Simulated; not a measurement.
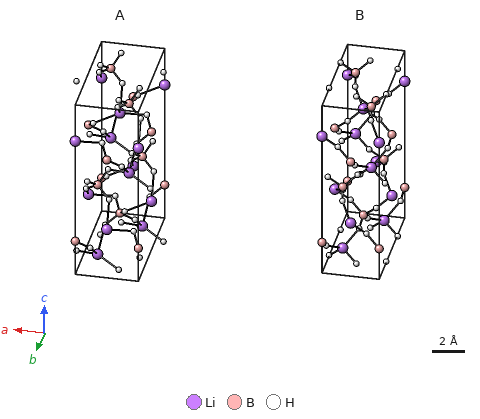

Two geometries of solid LiBH4 (a generated structure, set up in Fdd2) (coarse preliminary run), drawn at one scale. One is the start of a relaxation, the other its converged end. Style: ball-and-stick. Shown: the conventional cell (4 times the calculation's cell), from a free direction. Lengths and directions refer to the drawn axes.

Computed with DFT PBE, scalar-relativistic, plane waves, PAW. Settings: plane-wave cutoff 420 eV; k-point mesh 6 × 6 × 6; occupations gaussian; smearing width 0.1 eV; no spin polarisation; cell and atoms relaxed; force threshold 0.04 eV/Å; at most 70 steps.

> Which one is relaxed?

Structure A is the relaxed one. The largest moves relative to the cell, 0.76 Å, are those of H atoms. Largest moves by element: H 0.76 Å, Li 0.40 Å, B 0.16 Å. The volume changes by +15.5 %, with a 3.747 → 4.136 Å (+10.4 %), b 7.764 → 8.021 Å (+3.3 %), c 12.522 → 12.687 Å (+1.3 %). Some distances before and after: H–Li 1.336 → 1.857 Å, H–Li 1.705 → 2.005 Å, B–H 0.935 → 1.225 Å, B–H 1.268 → 1.225 Å. Bond angles that change, for instance: Li–H–B 150.9° → 98.1°, H–Li–H 99.8° → 152.1°, H–Li–H 118.2° → 83.0°. The space group stays Fdd2 (No. 43). The energy falls by 691 meV per atom in 8 accepted moves (9 points after the start). The largest force component goes from 17 to 0.011 eV/Å. The pressure goes from 33.14 to 0.15 GPa. The SCF was repeated once at an unchanged geometry on a basis and grid sized afresh for the cell, which shifted the energy by 2.6 meV per atom at most. Cost: 110 s on 1 thread of Arm Neoverse V1, with other jobs on the host, peak memory 0.41 GiB.
